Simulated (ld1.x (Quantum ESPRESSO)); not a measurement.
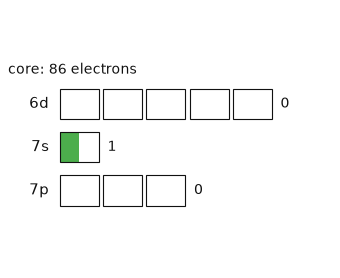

Figure 1. The valence shells of the reference configuration: a box for each of the 2l + 1 orbitals, shaded by the share of the shell that is filled, with the electron count at the right.

Pseudopotential generation for Ra (part 1 of 2)

System: radium (Ra, Z = 88), core [Rn], reference valence 6d0 7s1 7p0 (an ion of charge +1), valence charge 2.
Method: TM potential, revPBE, fully relativistic, made with ld1.x (Quantum ESPRESSO) 7.5.

### Input file
```
 &input
   title='Ra', zed=88., rel=2, dft='REVPBE', iswitch=3,
   config='[Rn] 6d0 7s1 7p0', rel_dist='average',
   nld=5, rlderiv=4.55, eminld=-3.0, emaxld=5.0, deld=0.02
 /
 &inputp
   pseudotype=2, tm=.true., lloc=2,
   nlcc=.true.,
   file_pseudopw='Ra.UPF', file_wfcaegen='ae.wfc', file_wfcncgen='nc.wfc', file_beta='beta', file_chi='chi'
 /
3
7S  1  0   1.00   0.00  3.70  3.70  0.0
7P  2  1   0.00   0.00  3.75  3.75  0.0
6D  3  2   0.00   0.00  4.20  4.20  0.0
 &test
   configts(1)='6d0 7s1 7p0'
 /
```

### Input of the test run
```
 &input
   title='Ra', zed=88., rel=2, dft='REVPBE', iswitch=2,
   config='[Rn] 6d0 7s1 7p0', rel_dist='average'
 /
 &test
   file_pseudo='Ra.UPF', nconf=8,
   configts(1)='6d0 7s1 7p0',
   configts(2)='6d0 7s2 7p0',
   configts(3)='6d0 7s1.5 7p0',
   configts(4)='6d0 7s1 7p1',
   configts(5)='6d0 7s0 7p1',
   configts(6)='6d1 7s0 7p0',
   configts(7)='6d0.5 7s1.5 7p0',
   configts(8)='6d1 7s1 7p0'
 /
```

Command:
```bash
ld1.x < Ra.in > Ra.out
```

### Log
```
     Program LD1 v.7.5
     --------------------------- All-electron run ----------------------------

     Ra
     dirac relativistic calculation

     atomic number is 88.00
     dft =REVPBE   lsd =0 sic =0 latt =0  beta=0.20 tr2=1.0E-14
     Exchange-correlation= REVPBE
                           (   1   4   4   4   0   0   0)
     mesh =1287 r(mesh) =  99.25211 a.u. xmin = -7.00 dx = 0.01250
     1 Ry =  13.60569312 eV, c = 137.03599908

     n l j   nl                  e(Ry)          e(Ha)          e(eV)
     Spin orbit split results
     1 0 0.5 1S 1( 2.00)     -7646.1512     -3823.0756   -104031.1873
     2 0 0.5 2S 1( 2.00)     -1404.0099      -702.0050    -19102.5279
     2 1 0.5 2P 1( 2.00)     -1351.4783      -675.7392    -18387.7992
     2 1 1.5 2P 1( 4.00)     -1125.3572      -562.6786    -15311.2643
     3 0 0.5 3S 1( 2.00)      -348.4971      -174.2485     -4741.5441
     3 1 0.5 3P 1( 2.00)      -324.7429      -162.3714     -4418.3521
     3 1 1.5 3P 1( 4.00)      -273.2668      -136.6334     -3717.9847
     4 0 0.5 4S 1( 2.00)       -85.7967       -42.8984     -1167.3236
     4 1 0.5 4P 1( 2.00)       -75.2614       -37.6307     -1023.9842
     4 1 1.5 4P 1( 4.00)       -62.1584       -31.0792      -845.7087
     3 2 1.5 3D 1( 4.00)      -235.2054      -117.6027     -3200.1324
     3 2 2.5 3D 1( 6.00)      -224.5371      -112.2685     -3054.9827
     5 0 0.5 5S 1( 2.00)       -18.1528        -9.0764      -246.9817
     5 1 0.5 5P 1( 2.00)       -14.2429        -7.1215      -193.7847
     5 1 1.5 5P 1( 4.00)       -11.3721        -5.6860      -154.7247
     4 2 1.5 4D 1( 4.00)       -45.2491       -22.6245      -615.6450
     4 2 2.5 4D 1( 6.00)       -42.8164       -21.4082      -582.5473
     6 0 0.5 6S 1( 2.00)        -2.9669        -1.4835       -40.3670
     5 2 1.5 5D 1( 4.00)        -5.7152        -2.8576       -77.7588
     5 2 2.5 5D 1( 6.00)        -5.3076        -2.6538       -72.2141
     4 3 2.5 4F 1( 6.00)       -20.6857       -10.3428      -281.4432
     4 3 3.5 4F 1( 8.00)       -20.0809       -10.0404      -273.2142
     6 1 0.5 6P 1( 2.00)        -1.9345        -0.9673       -26.3206
     6 1 1.5 6P 1( 4.00)        -1.5179        -0.7589       -20.6521
     6 2 1.5 6D 1( 0.00)        -0.4573        -0.2287        -6.2225
     6 2 2.5 6D 1( 0.00)        -0.4326        -0.2163        -5.8859
     7 0 0.5 7S 1( 1.00)        -0.5575        -0.2787        -7.5849
     7 1 0.5 7P 1( 0.00)        -0.3720        -0.1860        -5.0610
     7 1 1.5 7P 1( 0.00)        -0.3271        -0.1636        -4.4508
     Averaged results
     1 0     1S 1( 2.00)     -7646.1512     -3823.0756   -104031.1873
     2 0     2S 1( 2.00)     -1404.0099      -702.0050    -19102.5279
     2 1     2P 1( 6.00)     -1200.7309      -600.3654    -16336.7759
     3 0     3S 1( 2.00)      -348.4971      -174.2485     -4741.5441
     3 1     3P 1( 6.00)      -290.4255      -145.2128     -3951.4405
     4 0     4S 1( 2.00)       -85.7967       -42.8984     -1167.3236
     4 1     4P 1( 6.00)       -66.5261       -33.2631      -905.1339
     3 2     3D 1(10.00)      -228.8044      -114.4022     -3113.0426
     5 0     5S 1( 2.00)       -18.1528        -9.0764      -246.9817
     5 1     5P 1( 6.00)       -12.3290        -6.1645      -167.7447
     4 2     4D 1(10.00)       -43.7895       -21.8947      -595.7864
     6 0     6S 1( 2.00)        -2.9669        -1.4835       -40.3670
     5 2     5D 1(10.00)        -5.4706        -2.7353       -74.4320
     4 3     4F 1(14.00)       -20.3401       -10.1700      -276.7409
     6 1     6P 1( 6.00)        -1.6568        -0.8284       -22.5416
     6 2     6D 1( 0.00)        -0.4425        -0.2213        -6.0206
     7 0     7S 1( 1.00)        -0.5575        -0.2787        -7.5849
     7 1     7P 1( 0.00)        -0.3421        -0.1710        -4.6542

     final scf error:  5.9E-16 reached in  26 iterations

     Etot =  -50101.115815 Ry,  -25050.557908 Ha, -681660.406904 eV

     Ekin =   60104.041787 Ry,   30052.020893 Ha,  817757.148000 eV
     Encl = -128187.084380 Ry,  -64093.542190 Ha,-1744074.132409 eV
     Eh   =   18866.043033 Ry,    9433.021516 Ha,  256685.591950 eV
     Exc  =    -884.116255 Ry,    -442.058127 Ha,  -12029.014444 eV

     normalization and overlap integrals

     s(1S/1S) =  1.000000  <r> =   0.0145  <r2> =    0.0003  r(max) =   0.0087
     s(2S/2S) =  1.000000  <r> =   0.0604  <r2> =    0.0044  r(max) =   0.0516
     s(2P/2P) =  1.000000  <r> =   0.0492  <r2> =    0.0031  r(max) =   0.0382
     s(2P/2P) =  1.000000  <r> =   0.0589  <r2> =    0.0042  r(max) =   0.0461
     s(3S/3S) =  1.000000  <r> =   0.1571  <r2> =    0.0284  r(max) =   0.1455
     s(3P/3P) =  1.000000  <r> =   0.1480  <r2> =    0.0256  r(max) =   0.1350
     s(3P/3P) =  1.000000  <r> =   0.1655  <r2> =    0.0318  r(max) =   0.1530
     s(4S/4S) =  1.000000  <r> =   0.3436  <r2> =    0.1334  r(max) =   0.3280
     s(4P/4P) =  1.000000  <r> =   0.3429  <r2> =    0.1340  r(max) =   0.3239
     s(4P/4P) =  1.000000  <r> =   0.3785  <r2> =    0.1628  r(max) =   0.3580
     s(3D/3D) =  1.000000  <r> =   0.1431  <r2> =    0.0240  r(max) =   0.1177
     s(3D/3D) =  1.000000  <r> =   0.1484  <r2> =    0.0257  r(max) =   0.1222
     s(5S/5S) =  1.000000  <r> =   0.7323  <r2> =    0.5998  r(max) =   0.6857
     s(5P/5P) =  1.000000  <r> =   0.7682  <r2> =    0.6632  r(max) =   0.7119
     s(5P/5P) =  1.000000  <r> =   0.8494  <r2> =    0.8105  r(max) =   0.7868
     s(4D/4D) =  1.000000  <r> =   0.3779  <r2> =    0.1647  r(max) =   0.3448
     s(4D/4D) =  1.000000  <r> =   0.3888  <r2> =    0.1741  r(max) =   0.3535
     s(6S/6S) =  1.000000  <r> =   1.6767  <r2> =    3.1440  r(max) =   1.5260
     s(5D/5D) =  1.000000  <r> =   0.9791  <r2> =    1.0923  r(max) =   0.8695
     s(5D/5D) =  1.000000  <r> =   1.0101  <r2> =    1.1630  r(max) =   0.8915
     s(4F/4F) =  1.000000  <r> =   0.3850  <r2> =    0.1749  r(max) =   0.3081
     s(4F/4F) =  1.000000  <r> =   0.3907  <r2> =    0.1799  r(max) =   0.3120
     s(6P/6P) =  1.000000  <r> =   1.9093  <r2> =    4.1041  r(max) =   1.6865
     s(6P/6P) =  1.000000  <r> =   2.1564  <r2> =    5.2406  r(max) =   1.8873
     s(6D/6D) =  1.000000  <r> =   3.4978  <r2> =   14.2865  r(max) =   2.7460
     s(6D/6D) =  1.000000  <r> =   3.6531  <r2> =   15.5774  r(max) =   2.8868
     s(7S/7S) =  1.000000  <r> =   4.3292  <r2> =   20.9972  r(max) =   3.8484
     s(7P/7P) =  1.000000  <r> =   5.3741  <r2> =   32.3835  r(max) =   4.7005
     s(7P/7P) =  1.000000  <r> =   5.9549  <r2> =   39.6246  r(max) =   5.2602

     ------------------------ End of All-electron run ------------------------

     --------------------- Generating NC pseudopotential ---------------------

      Generating local pot.: lloc=2, j= 1.50, matching radius rcloc =   4.2000

      Generating local pot.: lloc=2, j= 2.50, matching radius rcloc =   4.2000

      Computing core charge for nlcc:

       r > 3.44 : true rho core
       r < 3.44 : rho core = a sin(br)/r    a=   0.44  b=   0.80

      Integrated core pseudo-charge :   2.30

     Fully relativistic calculation: |psi|^2

     Wfc 7S LC norm =  0.99996672 SC norm =  0.00003207 missing  0.00000121

     Wfc 7P LC norm =  0.99997896 SC norm =  0.00002089 missing  0.00000015

     Wfc 7P LC norm =  0.99998257 SC norm =  0.00001543 missing  0.00000200

      Wfc   7S  rcut= 3.661  Using Troullier-Martins method

      Wfc   7P  rcut= 3.753  Using Troullier-Martins method

      Wfc   7P  rcut= 3.753  Using Troullier-Martins method

     ------------------- End of pseudopotential generation -------------------

     --------------------------- All-electron run ----------------------------

     Ra
     dirac relativistic calculation

     atomic number is 88.00
     dft =REVPBE   lsd =0 sic =0 latt =0  beta=0.20 tr2=1.0E-14
     Exchange-correlation= REVPBE
                           (   1   4   4   4   0   0   0)
     mesh =1287 r(mesh) =  99.25211 a.u. xmin = -7.00 dx = 0.01250
     1 Ry =  13.60569312 eV, c = 137.03599908

     n l j   nl                  e(Ry)          e(Ha)          e(eV)
     Spin orbit split results
     1 0 0.5 1S 1( 2.00)     -7646.1512     -3823.0756   -104031.1873
     2 0 0.5 2S 1( 2.00)     -1404.0099      -702.0050    -19102.5279
     2 1 0.5 2P 1( 2.00)     -1351.4783      -675.7392    -18387.7992
     2 1 1.5 2P 1( 4.00)     -1125.3572      -562.6786    -15311.2643
     3 0 0.5 3S 1( 2.00)      -348.4971      -174.2485     -4741.5441
     3 1 0.5 3P 1( 2.00)      -324.7429      -162.3714     -4418.3521
     3 1 1.5 3P 1( 4.00)      -273.2668      -136.6334     -3717.9847
     4 0 0.5 4S 1( 2.00)       -85.7967       -42.8984     -1167.3236
     4 1 0.5 4P 1( 2.00)       -75.2614       -37.6307     -1023.9842
     4 1 1.5 4P 1( 4.00)       -62.1584       -31.0792      -845.7087
     3 2 1.5 3D 1( 4.00)      -235.2054      -117.6027     -3200.1324
     3 2 2.5 3D 1( 6.00)      -224.5371      -112.2685     -3054.9827
     5 0 0.5 5S 1( 2.00)       -18.1528        -9.0764      -246.9817
     5 1 0.5 5P 1( 2.00)       -14.2429        -7.1215      -193.7847
     5 1 1.5 5P 1( 4.00)       -11.3721        -5.6860      -154.7247
     4 2 1.5 4D 1( 4.00)       -45.2491       -22.6245      -615.6450
     4 2 2.5 4D 1( 6.00)       -42.8164       -21.4082      -582.5473
     6 0 0.5 6S 1( 2.00)        -2.9669        -1.4835       -40.3670
     5 2 1.5 5D 1( 4.00)        -5.7152        -2.8576       -77.7588
     5 2 2.5 5D 1( 6.00)        -5.3076        -2.6538       -72.2141
     4 3 2.5 4F 1( 6.00)       -20.6857       -10.3428      -281.4432
     4 3 3.5 4F 1( 8.00)       -20.0809       -10.0404      -273.2142
     6 1 0.5 6P 1( 2.00)        -1.9345        -0.9673       -26.3206
     6 1 1.5 6P 1( 4.00)        -1.5179        -0.7589       -20.6521
     6 2 1.5 6D 1( 0.00)        -0.4573        -0.2287        -6.2225
     6 2 2.5 6D 1( 0.00)        -0.4326        -0.2163        -5.8859
     7 0 0.5 7S 1( 1.00)        -0.5575        -0.2787        -7.5849
     7 1 0.5 7P 1( 0.00)        -0.3720        -0.1860        -5.0610
     7 1 1.5 7P 1( 0.00)        -0.3271        -0.1636        -4.4508
     Averaged results
     1 0     1S 1( 2.00)     -7646.1512     -3823.0756   -104031.1873
     2 0     2S 1( 2.00)     -1404.0099      -702.0050    -19102.5279
     2 1     2P 1( 6.00)     -1200.7309      -600.3654    -16336.7759
     3 0     3S 1( 2.00)      -348.4971      -174.2485     -4741.5441
     3 1     3P 1( 6.00)      -290.4255      -145.2128     -3951.4405
     4 0     4S 1( 2.00)       -85.7967       -42.8984     -1167.3236
     4 1     4P 1( 6.00)       -66.5261       -33.2631      -905.1339
     3 2     3D 1(10.00)      -228.8044      -114.4022     -3113.0426
     5 0     5S 1( 2.00)       -18.1528        -9.0764      -246.9817
     5 1     5P 1( 6.00)       -12.3290        -6.1645      -167.7447
     4 2     4D 1(10.00)       -43.7895       -21.8947      -595.7864
     6 0     6S 1( 2.00)        -2.9669        -1.4835       -40.3670
     5 2     5D 1(10.00)        -5.4706        -2.7353       -74.4320
     4 3     4F 1(14.00)       -20.3401       -10.1700      -276.7409
     6 1     6P 1( 6.00)        -1.6568        -0.8284       -22.5416
     6 2     6D 1( 0.00)        -0.4425        -0.2213        -6.0206
     7 0     7S 1( 1.00)        -0.5575        -0.2787        -7.5849
     7 1     7P 1( 0.00)        -0.3421        -0.1710        -4.6542

     final scf error:  5.9E-16 reached in  26 iterations

     Etot =  -50101.115815 Ry,  -25050.557908 Ha, -681660.406904 eV

     Ekin =   60104.041787 Ry,   30052.020893 Ha,  817757.148000 eV
     Encl = -128187.084380 Ry,  -64093.542190 Ha,-1744074.132409 eV
     Eh   =   18866.043033 Ry,    9433.021516 Ha,  256685.591950 eV
     Exc  =    -884.116255 Ry,    -442.058127 Ha,  -12029.014444 eV

     normalization and overlap integrals

     s(1S/1S) =  1.000000  <r> =   0.0145  <r2> =    0.0003  r(max) =   0.0087
     s(2S/2S) =  1.000000  <r> =   0.0604  <r2> =    0.0044  r(max) =   0.0516
     s(2P/2P) =  1.000000  <r> =   0.0492  <r2> =    0.0031  r(max) =   0.0382
     s(2P/2P) =  1.000000  <r> =   0.0589  <r2> =    0.0042  r(max) =   0.0461
     s(3S/3S) =  1.000000  <r> =   0.1571  <r2> =    0.0284  r(max) =   0.1455
     s(3P/3P) =  1.000000  <r> =   0.1480  <r2> =    0.0256  r(max) =   0.1350
     s(3P/3P) =  1.000000  <r> =   0.1655  <r2> =    0.0318  r(max) =   0.1530
     s(4S/4S) =  1.000000  <r> =   0.3436  <r2> =    0.1334  r(max) =   0.3280
     s(4P/4P) =  1.000000  <r> =   0.3429  <r2> =    0.1340  r(max) =   0.3239
     s(4P/4P) =  1.000000  <r> =   0.3785  <r2> =    0.1628  r(max) =   0.3580
     s(3D/3D) =  1.000000  <r> =   0.1431  <r2> =    0.0240  r(max) =   0.1177
     s(3D/3D) =  1.000000  <r> =   0.1484  <r2> =    0.0257  r(max) =   0.1222
     s(5S/5S) =  1.000000  <r> =   0.7323  <r2> =    0.5998  r(max) =   0.6857
     s(5P/5P) =  1.000000  <r> =   0.7682  <r2> =    0.6632  r(max) =   0.7119
     s(5P/5P) =  1.000000  <r> =   0.8494  <r2> =    0.8105  r(max) =   0.7868
     s(4D/4D) =  1.000000  <r> =   0.3779  <r2> =    0.1647  r(max) =   0.3448
     s(4D/4D) =  1.000000  <r> =   0.3888  <r2> =    0.1741  r(max) =   0.3535
     s(6S/6S) =  1.000000  <r> =   1.6767  <r2> =    3.1440  r(max) =   1.5260
     s(5D/5D) =  1.000000  <r> =   0.9791  <r2> =    1.0923  r(max) =   0.8695
     s(5D/5D) =  1.000000  <r> =   1.0101  <r2> =    1.1630  r(max) =   0.8915
     s(4F/4F) =  1.000000  <r> =   0.3850  <r2> =    0.1749  r(max) =   0.3081
     s(4F/4F) =  1.000000  <r> =   0.3907  <r2> =    0.1799  r(max) =   0.3120
     s(6P/6P) =  1.000000  <r> =   1.9093  <r2> =    4.1041  r(max) =   1.6865
     s(6P/6P) =  1.000000  <r> =   2.1564  <r2> =    5.2406  r(max) =   1.8873
     s(6D/6D) =  1.000000  <r> =   3.4978  <r2> =   14.2865  r(max) =   2.7460
     s(6D/6D) =  1.000000  <r> =   3.6531  <r2> =   15.5774  r(max) =   2.8868
     s(7S/7S) =  1.000000  <r> =   4.3292  <r2> =   20.9972  r(max) =   3.8484
     s(7P/7P) =  1.000000  <r> =   5.3741  <r2> =   32.3835  r(max) =   4.7005
     s(7P/7P) =  1.000000  <r> =   5.9549  <r2> =   39.6246  r(max) =   5.2602

     ------------------------ End of All-electron run ------------------------

     Computing logarithmic derivative in   4.55594
     Computing logarithmic derivative in   4.55594
     Computing the partial wave expansion
     R is outside the sphere for l=    0 j= 0.50
     R is outside the sphere for l=    1 j= 0.50
     R is outside the sphere for l=    1 j= 1.50
       no projector for channel:   2
       no projector for channel:   2

     ---------------------- Testing the pseudopotential ----------------------

     Ra
     dirac relativistic calculation

     atomic number is 88.00   valence charge is  2.00
     dft =REVPBE   lsd =0 sic =0 latt =0  beta=0.20 tr2=1.0E-14
     mesh =1287 r(mesh) =  99.25211 xmin = -7.00 dx = 0.01250

     n l  j  nl             e AE (Ry)       e PS (Ry)    De AE-PS (Ry)
     3 2 1.5 6D   1( 0.00)       -0.45734       -0.44205       -0.01529  !
     3 2 2.5 6D   1( 0.00)       -0.43261       -0.44205        0.00944  !
     1 0 0.5 7S   1( 1.00)       -0.55748       -0.55748        0.00000
     2 1 0.5 7P   1( 0.00)       -0.37198       -0.37198       -0.00000
     2 1 1.5 7P   1( 0.00)       -0.32713       -0.32713       -0.00000

     eps = 4.9E-17  iter =  4

     Etot =  -50101.115815 Ry,  -25050.557908 Ha, -681660.406904 eV
     Etotps =    -1.717443 Ry,      -0.858721 Ha,     -23.366999 eV

     Ekin =       0.159856 Ry,       0.079928 Ha,       2.174956 eV
     Encl =      -1.052645 Ry,      -0.526322 Ha,     -14.321960 eV
     Ehrt =       0.207004 Ry,       0.103502 Ha,       2.816436 eV
     Ecxc =      -1.279743 Ry,      -0.639872 Ha,     -17.411796 eV
     (Ecc =      -0.979415 Ry,      -0.489708 Ha,     -13.325621 eV)
     Epseu=       0.248085 Ry,       0.124042 Ha,       3.375365 eV

     ---------------------- End of pseudopotential test ----------------------
```

### Output of the test run (extracts)
```
     ---------------------- Testing the pseudopotential ----------------------

     Ra
     dirac relativistic calculation

     atomic number is 88.00   valence charge is  2.00
     dft =REVPBE   lsd =0 sic =0 latt =0  beta=0.20 tr2=1.0E-14
     mesh =1287 r(mesh) =  99.25211 xmin = -7.00 dx = 0.01250

     n l  j  nl             e AE (Ry)       e PS (Ry)    De AE-PS (Ry)
     3 2 1.5 6D   1( 0.00)       -0.45734       -0.44205       -0.01529  !
     3 2 2.5 6D   1( 0.00)       -0.43261       -0.44205        0.00944  !
     1 0 0.5 7S   1( 1.00)       -0.55748       -0.55748        0.00000
     2 1 0.5 7P   1( 0.00)       -0.37198       -0.37198       -0.00000
     2 1 1.5 7P   1( 0.00)       -0.32713       -0.32713       -0.00000

     eps = 4.0E-15  iter =  3

     Etot =  -50101.115815 Ry,  -25050.557908 Ha, -681660.406904 eV
     Etotps =    -1.717443 Ry,      -0.858721 Ha,     -23.367001 eV

     Ekin =       0.159856 Ry,       0.079928 Ha,       2.174954 eV
     Encl =      -1.052645 Ry,      -0.526322 Ha,     -14.321961 eV
     Ehrt =       0.207004 Ry,       0.103502 Ha,       2.816436 eV
     Ecxc =      -1.279743 Ry,      -0.639872 Ha,     -17.411796 eV
     (Ecc =      -0.979415 Ry,      -0.489708 Ha,     -13.325621 eV)
     Epseu=       0.248085 Ry,       0.124042 Ha,       3.375367 eV

     ---------------------- End of pseudopotential test ----------------------

     ---------------------- Testing the pseudopotential ----------------------

     Ra
     dirac relativistic calculation

     atomic number is 88.00   valence charge is  2.00
     dft =REVPBE   lsd =0 sic =0 latt =0  beta=0.20 tr2=1.0E-14
     mesh =1287 r(mesh) =  99.25211 xmin = -7.00 dx = 0.01250

     n l  j  nl             e AE (Ry)       e PS (Ry)    De AE-PS (Ry)
     3 2 1.5 6D   1( 0.00)       -0.10360       -0.03108       -0.07252  !
     3 2 2.5 6D   1( 0.00)       -0.08660       -0.02598       -0.06062  !
     1 0 0.5 7S   1( 2.00)       -0.23772       -0.22196       -0.01577  !
     2 1 0.5 7P   1( 0.00)       -0.09370       -0.09370        0.00000
     2 1 1.5 7P   1( 0.00)       -0.06743       -0.06743        0.00000

     eps = 6.8E-15  iter = 52

     Etot =  -50101.510172 Ry,  -25050.755086 Ha, -681665.772405 eV
     Etotps =    -1.423333 Ry,      -0.711667 Ha,     -19.365436 eV
     dEtot_ae =      -0.394357 Ry
     dEtot_ps =       0.294110 Ry,   Delta E=      -0.688467 Ry

     Ekin =      -0.443918 Ry,      -0.221959 Ha,      -6.039815 eV
     Encl =       0.000000 Ry,       0.000000 Ha,       0.000000 eV
     Ehrt =       0.000000 Ry,       0.000000 Ha,       0.000000 eV
     Ecxc =      -0.979415 Ry,      -0.489708 Ha,     -13.325621 eV
     (Ecc =      -0.979415 Ry,      -0.489708 Ha,     -13.325621 eV)

     ---------------------- End of pseudopotential test ----------------------
```

(Continued in part 2.) Outcome of the run: generated, with a ghost state.

Timing: the calculation behind this needed 6.5 s on one thread (processor not recorded).
